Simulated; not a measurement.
## Al(100) / 2 layers Fe(100) / Al(100): conductance against the set of pseudopotentials

Wanted: the least effort in the set of pseudopotentials that serves for the transmission of Al(100) / 2 layers Fe(100) / Al(100).

Program: the unnamed code. Level of theory: unnamed-code plane-wave DFT, PBE, JTH PAW files, collinear spin; ballistic transport by layer matching (Landauer), zero bias, in the first sound run; inputs show where later runs differ. Results are calculated unless marked as measured.

**1. The structure**

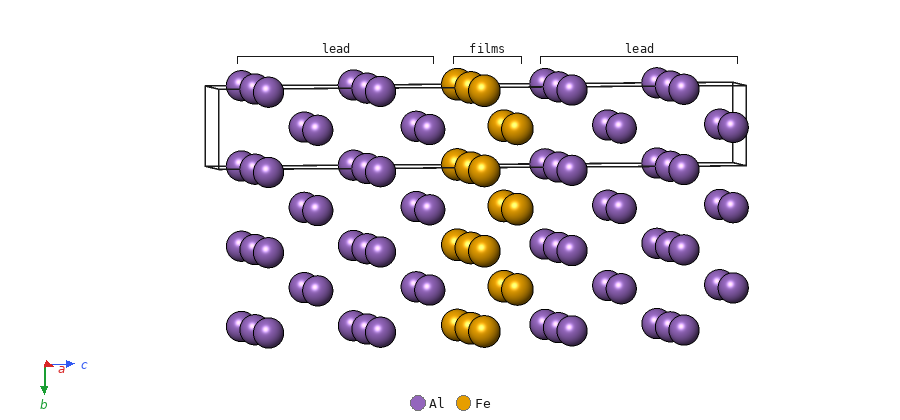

The cell as given, from the side, with the c axis across the page (aluminium purple, iron orange). 2×3×1 cells are drawn. Some periodic images of atoms are drawn too.

The cell holds 10 atoms: 8 Al and 2 Fe. Cell: a = 2.862 Å, b = 2.862 Å, c = 19.067 Å, α = 90.0°, β = 90.0°, γ = 90.0°. It derives from Al and Fe. Regions: lead, 8 atoms (8 Al); films, 2 atoms (2 Fe). The structure is stacked along c, and the current runs across the ab planes.

**2. Rung 1**

This rung of a ladder sets the set of pseudopotentials to jth, with a cutoff of 1320 eV. Energies from -0.27 to 0.27 eV in steps of 0.036 eV cover the slope of the Fermi function at 300 K, so the program can form a conductance.

input.yaml

```yaml
crystal:
  lattice:
    - [2.862347037, 0.0, 0.0]
    - [0.0, 2.862347037, 0.0]
    - [0.0, 0.0, 19.0667040112]
  atoms:
    - { symbol: Al, position: [0.0, 0.0, 0.0530764258] }
    - { symbol: Al, position: [0.5, 0.5, 0.1592292773] }
    - { symbol: Al, position: [0.0, 0.0, 0.2653821288] }
    - { symbol: Al, position: [0.5, 0.5, 0.3715349803] }
    - { symbol: Fe, position: [0.0, 0.0, 0.4623057031], spin: 3.0 }
    - { symbol: Fe, position: [0.5, 0.5, 0.5376942969], spin: 3.0 }
    - { symbol: Al, position: [0.0, 0.0, 0.6284650197] }
    - { symbol: Al, position: [0.5, 0.5, 0.7346178712] }
    - { symbol: Al, position: [0.0, 0.0, 0.8407707227] }
    - { symbol: Al, position: [0.5, 0.5, 0.9469235742] }
magnetization:
  spin_polarized: true
kpoints:
  mp_grid: { grid: [11, 11, 2] }
hamiltonian:
  xc: pbe
  pseudopotentials: { kind: paw, source: jth }
scf:
  occupations: { method: fermi_dirac, width: 0.1 }
output:
  transmission:
    leads: [[0, 1]]
    kmesh: [16, 16]
    e_range: [-0.27, 0.27]
    de: 0.036
```

Run with:

```
$ dft run input.yaml --threads 4 --pin off --max-ram 8192MiB --backend cpu --events-out ev --progress --plain --runs-dir out
```

Numbers of over 12 decimals in the logs are rounded to 6 here.

Log:

```text
Warning: <dir> the checks of this Al dataset prove no rule for summing its radial tables, as where they were carried onto another mesh than they were made on, and Gregory's rule is taken, under which a leading mesh point left out moves its sums only by what lay on the interval it spanned. That does not make them correct, and they differ from Quantum ESPRESSO's on this file; a re-export a fraction of a mesh step off can move them. hamiltonian.pseudopotentials.radial_quadrature: simpson_from_first_knot sums it by `pw.x`'s rule; on a PAW file no value gives `pw.x`'s numbers. What more to know: hamiltonian.pseudopotentials.radial_quadrature, in the input reference
Warning: <dir> the checks of this Fe dataset prove no rule for summing its radial tables, as where they were carried onto another mesh than they were made on, and Gregory's rule is taken, under which a leading mesh point left out moves its sums only by what lay on the interval it spanned. That does not make them correct, and they differ from Quantum ESPRESSO's on this file; a re-export a fraction of a mesh step off can move them. hamiltonian.pseudopotentials.radial_quadrature: simpson_from_first_knot sums it by `pw.x`'s rule; on a PAW file no value gives `pw.x`'s numbers. What more to know: hamiltonian.pseudopotentials.radial_quadrature, in the input reference
Engine: dft, aarch64-unknown-linux-gnu
Pseudopotentials: kind: paw
Pseudopotential: Al, paw, valence charge 3, recommended cutoff 570 eV (normal), Al.paw
Pseudopotential: Fe, paw, valence charge 16, recommended cutoff 1320 eV (normal), Fe.paw
Functional definition: PBE
  parameter kappa = 0.804
  parameter beta = 0.066725
  exchange = pbe_x(kappa = kappa, mu = beta*pi^2/3)
  correlation = pbe_c(beta = beta)
Crystal: 10 atoms, lattice volume = 156.214 Å³
Basis set: ecut = 1320 eV, 16981 PW (Γ)
Bands: 41, of which v1, the nominal top of the filled ones, is band 28 counted from 1 (27 counted from 0)
Symmetry: 16 space group operations
Space group: P4/nmm (ITA 129), of the structure as read, at distance tolerance 5.4e-5 Å
Magnetic group: BNS 129.411 (UNI 1071), of the structure as read, at distance tolerance 5.4e-5 Å
k-points: 42 of 242
Non-local potential: Al, projectors of the file, l = 0: 2, l = 1: 2
Non-local potential: Fe, projectors of the file, l = 0: 2, l = 1: 2, l = 2: 2
PAW form: soft (Blöchl's): semilocal exchange-correlation on the pseudo side does not see the compensation charge
PAW one-centre angular grid: Al, 110 points (default); XC on 64 Gauss nodes
PAW one-centre angular grid: Fe, 590 points (default); XC on 64 Gauss nodes
Initial density: superposition of atomic densities (chi_scale 0.1, normalization cell)
Starting moments: Σ|m| = 6 μB on 2 of 10 sites
Initial wavefunctions: pseudopotential atomic-orbital guess
Functional: x = pbe(κ = 0.804, μ = 0.219515), c = pbe(β = 0.066725)
SCF iter   1: F=—  HF=-13260.186173 eV  |F-HF|=—  |Δ(HF+E_count)|=         —  Δρ=5.89e-2 (↑5.89e-2 ↓2.69e-2)  dr2=8.91e0  dr2_m=8.45e-1  M=3.815 μB ∫|m|=4.265 μB  β_m=0.30  ethr=3.10e-3  ⟨swp⟩=9.7  Hψ=23201  notcnv=0  defer=1
Mixer restart at iter 1: flushing history
preconditioner: auto → Kerker (q_TF=auto, 2.300 Å⁻¹)  [metal: Δε(μ)=0.005 eV  Ē_g=6.267 eV  σ=0.100 eV  W_gap=0.01  n_scr=32 (ndim 8)  ℏωp=18.8 eV  f_vac=0.003  D(μ)=6.11/eV (n_scr^D=52)]
spin=Collinear: Kerker preconditioning applied to the charge; magnetization (m = ρ↑ − ρ↓) channel mixes plain (no charge-response kernel on spin).
SCF iter   2: F=—  HF=-13260.226757 eV  |F-HF|=—  |Δ(HF+E_count)|=   4.06e-2  Δρ=1.75e-2 (↑1.75e-2 ↓1.58e-2)  dr2=1.67e0  dr2_m=2.06e-1  M=4.000 μB ∫|m|=4.439 μB  β_m=0.33  ethr=3.10e-3  ⟨swp⟩=3.9  Hψ=8589  notcnv=0  defer=118
SCF iter   3: F=—  HF=-13260.137934 eV  |F-HF|=—  |Δ(HF+E_count)|=   8.88e-2  Δρ=1.26e-2 (↑1.26e-2 ↓1.15e-2)  dr2=9.51e-1  dr2_m=8.96e-2  M=3.983 μB ∫|m|=4.483 μB  β_m=0.66  ethr=2.99e-3  ⟨swp⟩=1.4  Hψ=4142  notcnv=0  defer=115
SCF iter   4: F=—  HF=-13260.034728 eV  |F-HF|=—  |Δ(HF+E_count)|=   1.03e-1  Δρ=3.80e-3 (↑3.80e-3 ↓1.52e-3)  dr2=5.78e-2  dr2_m=6.39e-3  M=3.972 μB ∫|m|=4.646 μB  β_m=0.83  ethr=1.70e-3  ⟨swp⟩=2.3  Hψ=4998  notcnv=0  defer=134
SCF iter   5: F=—  HF=-13260.029030 eV  |F-HF|=—  |Δ(HF+E_count)|=   5.70e-3  Δρ=6.79e-4 (↑6.79e-4 ↓4.63e-4)  dr2=2.12e-3  dr2_m=3.98e-4  M=3.996 μB ∫|m|=4.690 μB  β_m=0.92  ethr=1.03e-4  ⟨swp⟩=1.6  Hψ=4761  notcnv=0  defer=131
SCF iter   6: F=—  HF=-13260.028953 eV  |F-HF|=—  |Δ(HF+E_count)|=   7.67e-5  Δρ=2.92e-4 (↑2.26e-4 ↓2.92e-4)  dr2=1.57e-3  dr2_m=3.63e-6  M=3.998 μB ∫|m|=4.691 μB  β_m=0.81  ethr=3.78e-6  ⟨swp⟩=2.0  Hψ=4435  notcnv=0  defer=130
SCF iter   7: F=—  HF=-13260.028884 eV  |F-HF|=—  |Δ(HF+E_count)|=   6.91e-5  Δρ=1.02e-4 (↑2.57e-5 ↓1.02e-4)  dr2=1.67e-4  dr2_m=5.13e-6  M=3.997 μB ∫|m|=4.692 μB  β_m=0.89  ethr=2.80e-6  ⟨swp⟩=1.7  Hψ=3932  notcnv=0  defer=130
SCF iter   8: F=—  HF=-13260.028897 eV  |F-HF|=—  |Δ(HF+E_count)|=   1.30e-5  Δρ=4.96e-5 (↑1.67e-5 ↓4.96e-5)  dr2=5.01e-5  dr2_m=4.49e-7  M=3.997 μB ∫|m|=4.692 μB  β_m=0.95  ethr=2.98e-7  ⟨swp⟩=1.0  Hψ=3444  notcnv=0  defer=130
SCF iter   9: F=—  HF=-13260.028898 eV  |F-HF|=—  |Δ(HF+E_count)|=   6.43e-7  Δρ=7.53e-6 (↑1.73e-6 ↓7.53e-6)  dr2=1.29e-6  dr2_m=1.62e-8  M=3.997 μB ∫|m|=4.692 μB  β_m=0.92  ethr=8.95e-8  ⟨swp⟩=1.1  Hψ=3492  notcnv=0  defer=130
SCF iter  10: F=—  HF=-13260.028898 eV  |F-HF|=—  |Δ(HF+E_count)|=   1.14e-7  Δρ=2.30e-6 (↑1.35e-6 ↓2.30e-6)  dr2=1.75e-7  dr2_m=4.78e-10  M=3.997 μB ∫|m|=4.692 μB  β_m=0.96  ethr=2.31e-9  ⟨swp⟩=1.7  Hψ=3637  notcnv=0  defer=130
SCF iter  11: F=—  HF=-13260.028898 eV  |F-HF|=—  |Δ(HF+E_count)|=   1.52e-8  Δρ=9.52e-7 (↑9.52e-7 ↓3.13e-7)  dr2=3.23e-9  dr2_m=3.70e-10  M=3.997 μB ∫|m|=4.692 μB  β_m=0.89  ethr=3.12e-10  ⟨swp⟩=1.8  Hψ=3885  notcnv=0  defer=130
SCF iter  12: F=-13260.028898 eV  HF=-13260.028898 eV  |F-HF|=3.09e-11  |Δ(HF+E_count)|=   1.76e-9  Δρ=9.28e-8 (↑6.95e-8 ↓9.28e-8)  dr2=1.06e-11  dr2_m=5.51e-12  M=3.997 μB ∫|m|=4.692 μB  ethr=5.77e-12  ⟨swp⟩=8.5  Hψ=14614  notcnv=0
SCF 1 converged in 12 iterations: F = -13260.028898 eV  dr2 = 1.06e-11
  greatest PAW one-centre occupation: 0.999 electrons in one spin orbital (limit 2), on the Fe atom at site 5 (counted from 0), in its partial waves of l = 0
transmission: 387 of 3870 steps passed
transmission: 774 of 3870 steps passed
[...]
transmission: 3870 of 3870 steps passed
SCF converged after 12 iterations
Magnetization: 3.9972 μB (29.9986 up, 26.0014 down)
Absolute magnetization: 4.6937 μB (∫|ρ↑−ρ↓|, with the PAW one-centre terms)
Spin contamination: 0.3760 ħ² per cell (⟨S²⟩ above its minimum at these occupations)
Per-site moments (μB) at R_I (Å): [(9.505418187040413e-5, 1.180718), (-0.00190891, 1.180718), (0.00364163, 1.180718), (-0.051365, 1.098508), (2.102323, 1.024020), (2.102323, 1.024020), (-0.051365, 1.098508), (0.00364163, 1.180718), (-0.00190891, 1.180718), (9.505418186959938e-5, 1.180718)]
Free energy (F): -13260.028898 eV
Harris-Foulkes:  -13260.028898 eV  (|F-HF|=3.09e-11)
Internal energy: -13259.835081 eV  (E = F + TS)
E sigma→0 (E₀):  -13259.931989 eV
Entropy (-TS):   -0.193817 eV (-19.382 meV/atom)
Fermi energy:    9.579757 eV
--- Per-component energies (eV) ---
  E_band       = -582.210130
  E_kinetic    = 845.692855
  E_local      = -23415.428626  (includes V_loc(G=0)·N_el)
  E_nonlocal   = -407.946629
  E_hartree    = 11272.221415
  E_xc         = -418.156756
  E_vxc        = -481.108867  (∫ρ·V_xc dr)
  E_paw        = -6097.594941  (= ΣΔE_a)
  E_vpaw       = 332.138284  (= ΣTr[D̂ρ^β])
  E_aug_tail   = -0.000050  (compensation charges beyond the density's cutoff)
  E_ewald      = 4961.377651
  E_smearing   = -0.193817  (= −TS)
  E_closure    = 0.000000  (closes the sum)
  Σ components = -13260.028898   (vs F -13260.028898, Δ=0.00e0)
--- Band table (eV; the first three rows and the last of 84) ---
  k-point 0 ↑: bands = [... 24 lower, 8.6608, 8.6608, 9.1188, 9.7118, 9.7353, 13.0851, 14.1677, 14.9568, ... 9 higher]
  k-point 1 ↑: bands = [... 24 lower, 8.6608, 8.6608, 9.0026, 9.1188, 11.0636, 11.8693, 14.9573, 15.2510, ... 9 higher]
  k-point 2 ↑: bands = [... 24 lower, 8.5926, 8.7529, 9.0770, 9.8454, 9.8647, 12.7005, 13.0367, 13.2958, ... 9 higher]
  k-point 41 ↓: bands = [... 24 lower, 8.8927, 9.1089, 9.3411, 9.3566, 9.6652, 9.9579, 10.0449, 10.1401, ... 9 higher]
--- Transmission ---
  basis      : 221 plane waves across, 43 finite elements along
  points     : 45, standing for a mesh of 16 x 16
  filling    : by the input's occupations and mesh, since the crystals that have channels conduct as metals do. If one of these is a semiconductor, that mesh has misplaced its level
  energies   : 16 from -0.270000 to 0.270000 eV about the Fermi level, 0.036000 eV apart; the leads are filled to 0.000000 eV, and channels, transmission and decay are at 0.018000 eV
  crystal 0  : Al1, at the sites [0, 1], period 2.0240 Å, over 16.19 Å; its Hamiltonian steps by up to 12.6 meV
    offset         : up to 0.0000 Å between an atom of the period and one for which it stands
    filled         : 5.2 meV under the level at which it is neutral
    channels       : 1.535156e0 up, 1.535156e0 down
    conductance    : 1.4449e15 S/m² at 300 K; may be off by some 0.0 % by where its bands' edges are placed, 12.0 % from the k-mesh, 0.1 % from the distance to neutral
    slowest decay  : 0.0302 /Å at (0.5000, 0.4375)
  junction   : crystal 0 to crystal 0, 0.51 to 17.55 Å
    transmission   : 6.452499e-1 up, 5.171588e-1 down
    conductance    : 5.2254e14 S/m² at 300 K (5.5234e14 on every other point, 5.2283e14 on every other energy)
    error estimate : 0.1 % from the energy spacing and 0.1 % from band edges of the leads and from resonances (wavevectors taken as independent; lower de), 17.8 % from the k-mesh, 5.8 % from the steps of its leads' Hamiltonians or their offsets (lay more layers), 0.3 % from the distance to neutral
    resistance     : 1.2053e-3 Ω µm² beyond half of each lead's own
```

Run time: 12 min. Hardware: 4 threads of Arm Neoverse V2, shared host; peak memory 2.5 GiB.

Numbers from this step:

```yaml
free_energy: -13260.0289 eV
energy_at_zero_smearing: -13259.9320 eV
fermi_energy: 9.580 eV
magnetization: 3.997 μB
absolute_magnetization: 4.694 μB
cell_area: 8.193 Å²
step_of_the_lead_s_potential: 12.6 meV
ballistic_conductance_of_the_lead: 1.44e15 S/m²
estimated_errors_of_the_lead_s_conductance: 0, 12, 0.1 % (band edges, k-mesh, distance from neutral)
lead_conductance_per_cell: 1.528 G₀
conductance_of_the_junction: 5.23e14 S/m²
junction_conductance_per_cell: 0.5525 G₀
estimated_errors_of_the_junction_s_conductance: 0.1, 0.1, 17.8, 5.8, 0.3 % (energy step, band edges, k-mesh, leads' steps, distance from neutral)
area_resistance_that_the_stack_adds_contact_term_taken_off_spin_by_spin: 1.205 fΩ m²
```

Per spin. Table of transmission, zone mean by energy, zero at the Fermi level:

```
energy (eV)   T up  T down
     -0.270  0.578   0.582
     -0.234  0.587   0.554
     -0.198  0.582   0.543
     -0.162  0.576   0.554
     -0.126  0.571   0.546
     -0.090  0.576   0.516
     -0.054  0.572   0.479
     -0.018  0.595   0.471
      0.018  0.645   0.517
      0.054  0.642   0.471
      0.090  0.650   0.462
      0.126  0.678   0.484
      0.162  0.678   0.490
      0.198  0.685   0.518
      0.234  0.708   0.496
      0.270  0.734   0.473
```

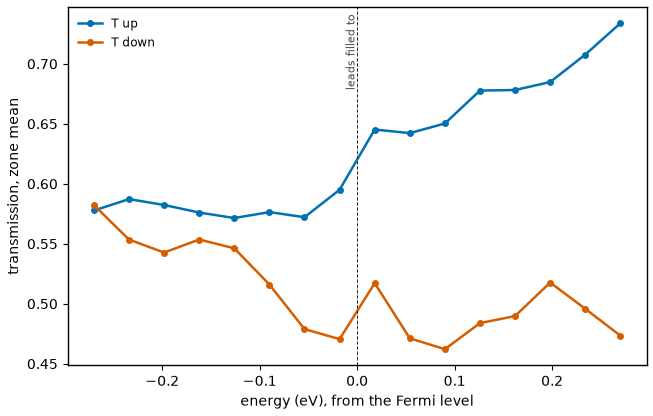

Transmission, zone mean against energy.

Per spin. Table of open channels, zone mean by energy, zero at the Fermi level:

```csv
energy (eV),lead up,lead down
-0.270,1.54,1.57
-0.234,1.54,1.54
-0.198,1.57,1.54
-0.162,1.63,1.60
-0.126,1.57,1.57
-0.090,1.57,1.57
-0.054,1.50,1.50
-0.018,1.47,1.50
0.018,1.54,1.54
0.054,1.54,1.54
0.090,1.57,1.57
0.126,1.64,1.64
0.162,1.67,1.68
0.198,1.67,1.67
0.234,1.73,1.70
0.270,1.78,1.78
```

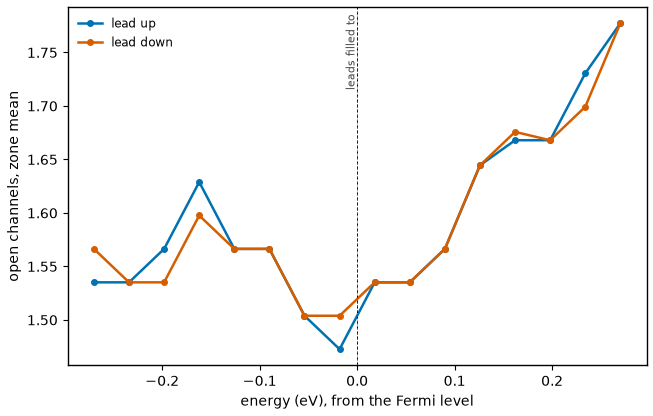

Open channels, zone mean, plotted against energy.

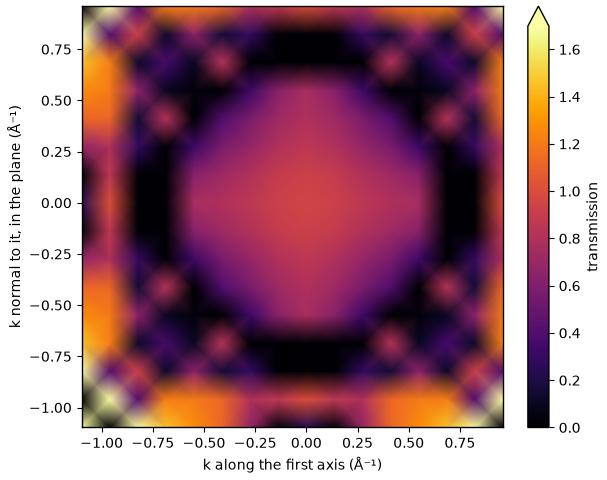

Transmission over k1 and k2. At -0.0180 eV from the Fermi level (the log's summary may quote the solved energy on the other side of it), spin up.

The lead's potential steps by 13 meV from period to period, small in itself. The program estimates the junction's conductance to 18 % from the k-mesh, 0.3 % from the leads' distance from neutral and 5.8 % from their steps.

By hand: 1/G − 1/G_lead = 1/0.5225 − 1/1.445 = 1.22 fΩ m² with G in 10¹⁵ S/m².

**3. Rung 2, cutoff 1224.51 eV**

This rung of a ladder sets the set of pseudopotentials to nc-default, with a cutoff of 1224.51 eV.

This step: unnamed-code plane-wave DFT, PBE, norm-conserving files, collinear spin; ballistic transport by layer matching (Landauer), zero bias (unnamed code).

input.yaml: that of step 2 with these lines changed.

```diff
@@ -22,3 +22,3 @@
   xc: pbe
-  pseudopotentials: { kind: paw, source: jth }
+  pseudopotentials: { kind: nc }
 scf:
```

Log:

```text
[...]
Crystal: 10 atoms, lattice volume = 156.214 Å³
Basis set: ecut = 1224.512381 eV, 15225 PW (Γ)
Bands: 41, of which v1, the nominal top of the filled ones, is band 28 counted from 1 (27 counted from 0)
Symmetry: 16 space group operations
[...]
k-points: 42 of 242
[...]
Starting moments: Σ|m| = 6 μB on 2 of 10 sites
[...]
points     : 45, standing for a mesh of 16 x 16
[...]
filled         : 5.1 meV under the level at which it is neutral
    channels       : 1.535156e0 up, 1.535156e0 down
[...]
slowest decay  : 0.0300 /Å at (0.5000, 0.4375)
  junction   : crystal 0 to crystal 0, 0.64 to 17.68 Å
    transmission   : 6.437123e-1 up, 5.066570e-1 down
[...]
resistance     : 1.2233e-3 Ω µm² beyond half of each lead's own
[key lines of the parts left out:]
SCF converged after 13 iterations
Magnetization: 3.9751 μB (29.9876 up, 26.0124 down)
Free energy (F): -8416.281277 eV
Fermi energy:    9.335254 eV
```

Elapsed: 10 min, on 4 threads; peak memory 2.1 GiB; 38 min of CPU time.

Numbers from this step:

```yaml
free_energy: -8416.2813 eV
energy_at_zero_smearing: -8416.1836 eV
fermi_energy: 9.335 eV
magnetization: 3.975 μB
absolute_magnetization: 4.670 μB
step_of_the_lead_s_potential: 13.9 meV
ballistic_conductance_of_the_lead: 1.45e15 S/m²
lead_conductance_per_cell: 1.529 G₀
conductance_of_the_junction: 5.17e14 S/m²
junction_conductance_per_cell: 0.5470 G₀
estimated_errors_of_the_junction_s_conductance: 0.1, 0, 17.9, 6.7, 0.3 % (energy step, band edges, k-mesh, leads' steps, distance from neutral)
area_resistance_that_the_stack_adds_contact_term_taken_off_spin_by_spin: 1.223 fΩ m²
```

Per spin. Table of transmission, zone mean by energy, zero at the Fermi level:

```csv
energy (eV),T up,T down
-0.270,0.579,0.586
-0.234,0.585,0.575
-0.198,0.588,0.553
-0.162,0.578,0.562
-0.126,0.570,0.517
-0.090,0.574,0.503
-0.054,0.569,0.468
-0.018,0.591,0.461
0.018,0.644,0.507
0.054,0.643,0.467
0.090,0.647,0.457
0.126,0.675,0.476
0.162,0.684,0.480
0.198,0.683,0.508
0.234,0.704,0.485
0.270,0.729,0.463
```

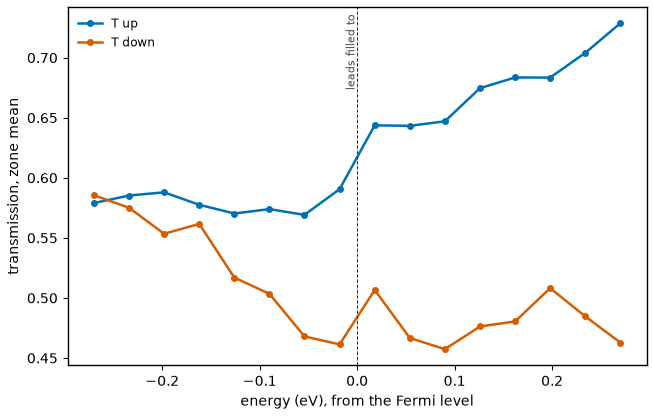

Transmission, zone mean, plotted against energy.

The conductance of the junction is 5.2e14 S/m², 1.00 % under the 5.2e14 S/m² of the last finished run, within the error estimates, leads' steps apart, of 18 and 18 %.

**4. Rung 3, cutoff 1224.51 eV**

This rung of a ladder sets the set of pseudopotentials to nc-standard, with a cutoff of 1224.51 eV.

This step: unnamed-code plane-wave DFT, PBE, norm-conserving files (standard), collinear spin; ballistic transport by layer matching (Landauer), zero bias (unnamed code).

input.yaml: that of step 3 with these lines changed.

```diff
@@ -22,3 +22,3 @@
   xc: pbe
-  pseudopotentials: { kind: nc }
+  pseudopotentials: { kind: nc, accuracy: standard }
 scf:
```

Log:

```text
[...]
Crystal: 10 atoms, lattice volume = 156.214 Å³
Basis set: ecut = 1224.512381 eV, 15225 PW (Γ)
Bands: 41, of which v1, the nominal top of the filled ones, is band 28 counted from 1 (27 counted from 0)
Symmetry: 16 space group operations
[...]
k-points: 42 of 242
[...]
Starting moments: Σ|m| = 6 μB on 2 of 10 sites
[...]
points     : 45, standing for a mesh of 16 x 16
[...]
filled         : 0.1 meV under the level at which it is neutral
    channels       : 1.535156e0 up, 1.535156e0 down
[...]
slowest decay  : 0.0313 /Å at (0.5000, 0.4375)
  junction   : crystal 0 to crystal 0, 0.00 to 17.04 Å
    transmission   : 6.741088e-1 up, 4.854613e-1 down
[...]
resistance     : 1.1323e-3 Ω µm² beyond half of each lead's own
[key lines of the parts left out:]
SCF converged after 12 iterations
Magnetization: 4.2613 μB (30.1306 up, 25.8694 down)
Free energy (F): -7326.189447 eV
Fermi energy:    9.355181 eV
```

The job ended after 10 min (4 threads; peak memory 2.1 GiB).

Numbers from this step:

```yaml
free_energy: -7326.1894 eV
energy_at_zero_smearing: -7326.0931 eV
fermi_energy: 9.355 eV
magnetization: 4.261 μB
absolute_magnetization: 5.045 μB
step_of_the_lead_s_potential: 15.5 meV
ballistic_conductance_of_the_lead: 1.44e15 S/m²
estimated_errors_of_the_lead_s_conductance: 0, 12.1, 0 % (band edges, k-mesh, distance from neutral)
lead_conductance_per_cell: 1.526 G₀
conductance_of_the_junction: 5.41e14 S/m²
junction_conductance_per_cell: 0.5722 G₀
estimated_errors_of_the_junction_s_conductance: 0, 0, 18.4, 5.9, 0 % (energy step, band edges, k-mesh, leads' steps, distance from neutral)
area_resistance_that_the_stack_adds_contact_term_taken_off_spin_by_spin: 1.132 fΩ m²
```

The conductance of the junction is 5.4e14 S/m², 4.6 % over the 5.2e14 S/m² of the last finished run, within the error estimates, leads' steps apart, of 18 and 18 %.

[end of part 1 of 2]

[Logs are printed without paths, hosts, clocks, repeated set-up lines and the standing remarks that a program may print on its own settings, such as how far it seeks lower states.]

[Hosts, paths, dates, database ids (printed as entryN), source tags and the programs' standing remarks are cut or masked in the printed files.]
